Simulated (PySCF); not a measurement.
# Geometry relaxation, with input and output: C4H12SSi

System: C4H12SSi, SMILES CS[Si](C)(C)C.
Method: PBE0-D3(BJ)/def2-SVP geometry optimisation from a GFN2-xTB Hessian, gas phase (PySCF 2.14.0).

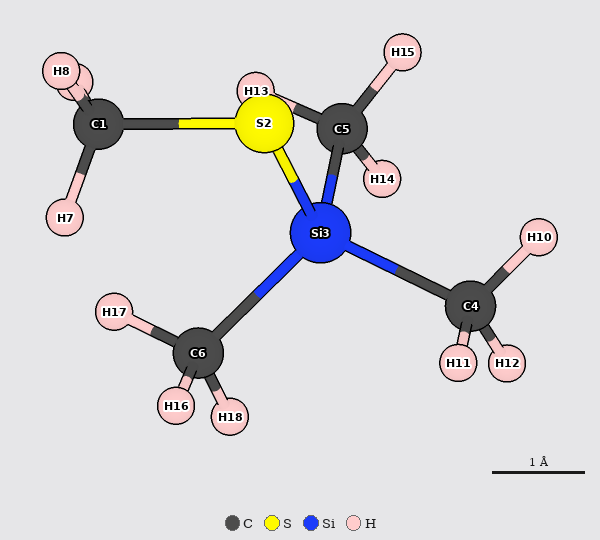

**Figure 1.** The input geometry (ball-and-stick view, seen at a tilt; atoms are numbered from 1 in the order of the input).

**Results in brief**

```json
{"quantity": "outcome", "value": "converged"}
{"quantity": "total energy", "value": "−846.621823 hartree"}
{"quantity": "hardware", "value": "1 CPU thread, shared host"}
{"quantity": "wall time", "value": "2.5 min"}
{"quantity": "peak memory", "value": "0.61 GiB"}
```

**Input file**
```
{"job": {"kind": "geom", "xc": "PBE0", "basis": "def2-SVP", "d3": "d3bj", "grid": 1, "maxiter": 40}, "charge": 0, "multiplicity": 1}
C      2.082741    -1.632995     0.044878
S      1.963720     0.163334    -0.226588
Si    -0.186800     0.464147    -0.054695
C     -0.549642     1.981304    -1.135281
C     -0.641721     0.780807     1.771043
C     -1.098657    -1.084801    -0.694796
H      1.526048    -2.158004    -0.724393
H      3.134832    -1.888890    -0.021125
H      1.703317    -1.881056     1.030693
H     -0.003689     2.851579    -0.785521
H     -0.259637     1.806951    -2.166416
H     -1.607656     2.221462    -1.120966
H     -0.493729    -0.105127     2.382794
H     -1.684255     1.068995     1.864618
H     -0.038875     1.579027     2.195414
H     -0.757971    -1.360013    -1.689193
H     -0.944153    -1.941530    -0.044256
H     -2.168388    -0.907735    -0.749474
```

The first line tells a small driver script what to run in PySCF; the rest is the geometry in Å.

Command:
```bash
OMP_NUM_THREADS=1 python <driver script> task.json out
```

**Log**
```
step      E/eV     max force
  0    -23037.63329   0.8963
  1    -23037.72478   0.2836
  2    -23037.72508   0.4294
  3    -23037.73306   0.3530
  4    -23037.73046   0.2193
  5    -23037.73955   0.3078
  6    -23037.73575   0.3087
  7    -23037.74388   0.1123
  8    -23037.74513   0.1022
  9    -23037.74777   0.1096
 10    -23037.74988   0.1287
 11    -23037.75056   0.1030
 12    -23037.75194   0.1104
 13    -23037.75287   0.0956
 14    -23037.75324   0.0227
```

**Trajectory as extended XYZ (Å, eV, eV/Å), 6 of the 15 frames kept, from step=0 to step=14**
```
18
Properties=species:S:1:pos:R:3:forces:R:3 step=0 energy=-23037.63329
C     2.0827   -1.6330    0.0449   -0.1490   0.6460  -0.0360
S     1.9637    0.1633   -0.2266   -0.2190   0.1280  -0.1230
Si   -0.1868    0.4641   -0.0547   -0.0410  -0.0220   0.0750
C    -0.5496    1.9813   -1.1353    0.1350  -0.6870   0.5160
C    -0.6417    0.7808    1.7710    0.1560  -0.1160  -0.8750
C    -1.0987   -1.0848   -0.6948    0.4850   0.6870   0.2760
H     1.5260   -2.1580   -0.7244   -0.1570  -0.3560  -0.2590
H     3.1348   -1.8889   -0.0211    0.4270  -0.1680   0.0010
H     1.7033   -1.8811    1.0307   -0.1000  -0.2990   0.4180
H    -0.0037    2.8516   -0.7855    0.2880   0.4250   0.2400
H    -0.2596    1.8070   -2.1664    0.1710  -0.1820  -0.4850
H    -1.6077    2.2215   -1.1210   -0.5850   0.1280   0.0560
H    -0.4937   -0.1051    2.3828    0.1270  -0.4560   0.2100
H    -1.6843    1.0690    1.8646   -0.5930   0.1440   0.0140
H    -0.0389    1.5790    2.1954    0.3260   0.3660   0.1060
H    -0.7580   -1.3600   -1.6892    0.1870  -0.0610  -0.4830
H    -0.9442   -1.9415   -0.0443    0.0940  -0.3470   0.3460
H    -2.1684   -0.9077   -0.7495   -0.5540   0.1690   0.0060
18
Properties=species:S:1:pos:R:3:forces:R:3 step=3 energy=-23037.73306
C     2.1028   -1.5967    0.1773   -0.0680  -0.1220  -0.0410
S     1.9197    0.1328   -0.3994    0.0770  -0.2930   0.0390
Si   -0.1957    0.4435   -0.1229    0.0370  -0.0250   0.0000
C    -0.5711    1.9836   -1.1151   -0.0550   0.1970  -0.0340
C    -0.5762    0.6972    1.6963   -0.0690   0.0260  -0.0040
C    -1.1638   -1.0234   -0.7758   -0.1480  -0.2060  -0.1190
H     1.5867   -2.3068   -0.5012    0.1490   0.2380   0.2140
H     3.1804   -1.8269    0.1660   -0.1110   0.0490  -0.0240
H     1.7381   -1.7422    1.2117    0.0270   0.0890  -0.2110
H     0.0651    2.8260   -0.7896   -0.0780  -0.0760  -0.0470
H    -0.3888    1.8110   -2.1901   -0.0230   0.0250   0.1140
H    -1.6273    2.2842   -0.9823    0.1340  -0.0330  -0.0320
H    -0.3494   -0.2003    2.2897    0.0200  -0.0580   0.0110
H    -1.6423    0.9336    1.8397   -0.0420  -0.0020   0.0210
H     0.0174    1.5273    2.1022    0.0430   0.0640   0.0240
H    -0.9213   -1.2202   -1.8391   -0.0650   0.0400   0.2350
H    -0.9459   -1.9398   -0.1947   -0.0650   0.1450  -0.1170
H    -2.2528   -0.8254   -0.6960    0.2370  -0.0590  -0.0270
18
Properties=species:S:1:pos:R:3:forces:R:3 step=6 energy=-23037.73575
C     2.1011   -1.6133    0.1550    0.1600   0.0860   0.0280
S     1.9371    0.1093   -0.3833   -0.0360   0.2330  -0.0850
Si   -0.1830    0.4423   -0.1152   -0.0500   0.0220  -0.0120
C    -0.5727    1.9896   -1.1048   -0.0070  -0.1160  -0.0600
C    -0.5838    0.7217    1.7010    0.0730  -0.0160  -0.0210
C    -1.1503   -1.0378   -0.7635    0.0460   0.0720  -0.0390
H     1.6063   -2.2823   -0.5496   -0.1210  -0.2430  -0.1470
H     3.1743   -1.8490    0.1682   -0.0190   0.0110   0.0240
H     1.6953   -1.7664    1.1594   -0.0380  -0.0600   0.1840
H     0.0361    2.8423   -0.7731    0.0340   0.0460   0.0300
H    -0.3768    1.8244   -2.1755    0.0110   0.0170   0.0070
H    -1.6346    2.2616   -0.9900    0.0110  -0.0010   0.0220
H    -0.3488   -0.1701    2.3011    0.0100  -0.0240   0.0380
H    -1.6517    0.9501    1.8416   -0.0460  -0.0020  -0.0110
H     0.0050    1.5623    2.0996   -0.0070  -0.0120  -0.0080
H    -0.8886   -1.2546   -1.8113    0.0010   0.0120   0.0220
H    -0.9583   -1.9417   -0.1670    0.0050  -0.0290   0.0210
H    -2.2311   -0.8310   -0.7159   -0.0270   0.0030   0.0080
18
Properties=species:S:1:pos:R:3:forces:R:3 step=8 energy=-23037.74513
C     2.1019   -1.5937    0.1938    0.0100   0.0070   0.0150
S     1.9216    0.1035   -0.4373   -0.0020   0.0250  -0.0340
Si   -0.1908    0.4362   -0.1387   -0.0200   0.0000   0.0090
C    -0.5757    1.9951   -1.1066   -0.0330   0.0470  -0.0510
C    -0.5574    0.6857    1.6875   -0.0020  -0.0030   0.0400
C    -1.1754   -1.0268   -0.7908    0.0140   0.0130   0.0220
H     1.5877   -2.3140   -0.4561   -0.0100  -0.0390  -0.0040
H     3.1758   -1.8241    0.1911    0.0010  -0.0020   0.0050
H     1.7289   -1.6947    1.2231    0.0010   0.0090   0.0130
H     0.0540    2.8363   -0.7714   -0.0420  -0.0490  -0.0250
H    -0.3998    1.8405   -2.1846   -0.0080   0.0270   0.0840
H    -1.6332    2.2832   -0.9667    0.0990  -0.0230  -0.0110
H    -0.2933   -0.2083    2.2764   -0.0120   0.0380  -0.0180
H    -1.6295    0.8913    1.8499    0.0410  -0.0130  -0.0050
H     0.0233    1.5349    2.0820   -0.0270  -0.0300  -0.0050
H    -0.9098   -1.2470   -1.8349    0.0060  -0.0030  -0.0390
H    -0.9987   -1.9332   -0.1919    0.0080  -0.0100   0.0020
H    -2.2540   -0.8074   -0.7481   -0.0240   0.0080   0.0030
18
Properties=species:S:1:pos:R:3:forces:R:3 step=11 energy=-23037.75056
C     2.1083   -1.5698    0.2504    0.0610   0.0020  -0.0830
S     1.8983    0.0650   -0.5333    0.0300  -0.0770   0.0390
Si   -0.2000    0.4231   -0.1731    0.0140  -0.0200   0.0130
C    -0.5771    2.0030   -1.1085   -0.0040   0.0100   0.0250
C    -0.5138    0.6416    1.6686   -0.0250   0.0030  -0.0040
C    -1.2234   -1.0123   -0.8261   -0.0120  -0.0150  -0.0050
H     1.5994   -2.3563   -0.3263   -0.0070   0.0210   0.0360
H     3.1857   -1.7939    0.2621   -0.0610   0.0540  -0.0110
H     1.7458   -1.5765    1.2874   -0.0180   0.0020   0.0270
H     0.0339    2.8389   -0.7346    0.0030  -0.0010  -0.0020
H    -0.3745    1.8840   -2.1832    0.0030  -0.0050  -0.0150
H    -1.6376    2.2757   -0.9867   -0.0050   0.0040   0.0000
H    -0.2278   -0.2569    2.2391   -0.0120   0.0190  -0.0200
H    -1.5837    0.8319    1.8603    0.0330  -0.0060   0.0000
H     0.0656    1.4912    2.0620   -0.0090  -0.0100  -0.0060
H    -1.0027   -1.2003   -1.8888   -0.0100   0.0090   0.0270
H    -1.0208   -1.9382   -0.2641   -0.0060   0.0180  -0.0200
H    -2.3001   -0.7928   -0.7284    0.0250  -0.0080  -0.0020
18
Properties=species:S:1:pos:R:3:forces:R:3 step=14 energy=-23037.75324
C     2.1209   -1.5540    0.2799   -0.0060  -0.0200  -0.0040
S     1.8888    0.0459   -0.5567   -0.0070   0.0060   0.0010
Si   -0.2062    0.4130   -0.1855    0.0160   0.0020   0.0030
C    -0.5726    2.0037   -1.1075    0.0170  -0.0070   0.0040
C    -0.5109    0.6204    1.6578   -0.0010  -0.0080   0.0010
C    -1.2451   -1.0074   -0.8457   -0.0030   0.0000  -0.0020
H     1.5757   -2.3603   -0.2320    0.0060   0.0110   0.0080
H     3.1948   -1.7808    0.2425    0.0010  -0.0070   0.0010
H     1.8130   -1.5150    1.3347    0.0040   0.0110   0.0000
H     0.0564    2.8283   -0.7381   -0.0020  -0.0030   0.0030
H    -0.3849    1.8867   -2.1854    0.0010  -0.0020  -0.0100
H    -1.6269    2.2914   -0.9721   -0.0210   0.0080   0.0030
H    -0.2291   -0.2852    2.2176   -0.0040   0.0000   0.0000
H    -1.5770    0.8159    1.8584   -0.0010   0.0030  -0.0050
H     0.0770    1.4613    2.0556    0.0020   0.0040   0.0010
H    -1.0501   -1.1688   -1.9169   -0.0030   0.0010   0.0020
H    -1.0300   -1.9469   -0.3129    0.0010   0.0030  -0.0040
H    -2.3183   -0.7908   -0.7170    0.0000  -0.0020  -0.0010
```

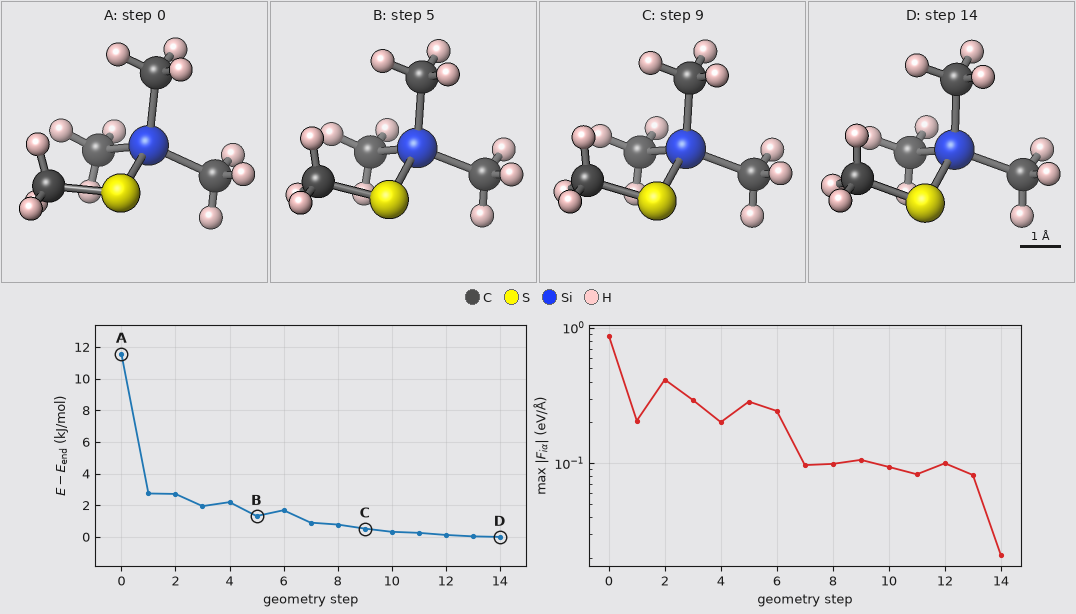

**Figure 2.** Frames of the relaxation (ball-and-stick view, seen at a tilt) above the curves, on which the letters mark them (steps are counted from 0).

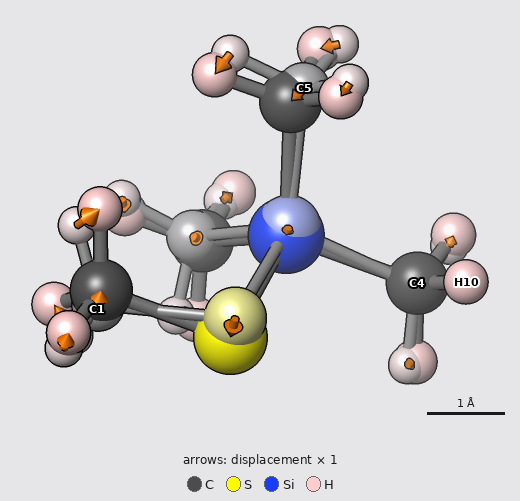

**Figure 3.** Start (faint) and end (solid) with the displacements as orange arrows, at true length (ball-and-stick view, seen at a tilt). The two geometries are laid on each other by the best rigid fit. The energy falls by 11.6 kJ/mol in 14 geometry steps. Largest force component: 0.88 eV/Å at the start, 0.021 eV/Å at the end. The largest move after the best rigid fit is that of H7, 0.54 Å. By element the largest moves are H 0.54 Å, S 0.36 Å, C 0.25 Å, Si 0.14 Å. Distances before and after: Si3–C5 1.908 → 1.880 Å, Si3–C4 1.898 → 1.875 Å, S2–Si3 2.178 → 2.159 Å, C1–H7 1.085 → 1.100 Å. (Atoms are counted from 1 in the order of the input.)

Hardware used: one thread of Arm Neoverse V1. The machine was shared with other jobs.
